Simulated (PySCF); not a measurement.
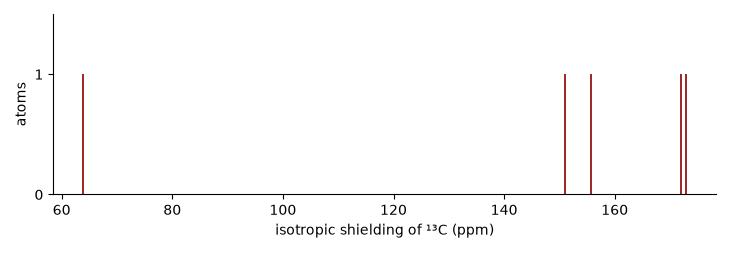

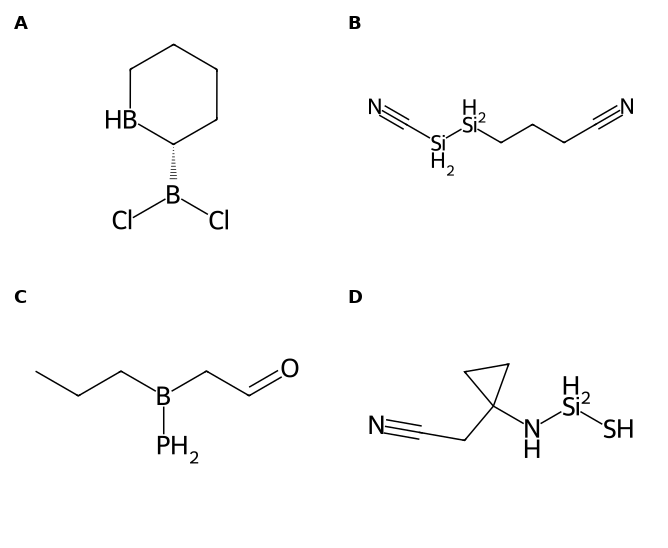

The sticks are computed shieldings of one of the molecules, for one fixed geometry (GFN2-xTB) with near-equal lines merged to their mean. Low shielding means a high chemical shift. Method: GIAO PBE0/pcSseg-1 NMR shielding, non-relativistic, gas phase (PySCF 2.14.0).

### Match the spectrum to a structure.

D, `N#CCC1(N[SiH2]S)CC1`. Its 5 C atoms give lines at 63.9, 151.0, 155.7, 171.9, 172.9 ppm.

The geometry is semi-empirical. Around B, P, Si such bond lengths and angles can be off by a tenth of an ångström or more and by several degrees, and values that hang on the shape move with them.

Timing: 4 timed runs behind this (PBE0/pcSseg-1 NMR shielding; inputs of 19 to 20 atoms) needed 62 to 86 s of wall time each, on one thread of Arm Neoverse N1. The hosts were shared, so the times are rough.
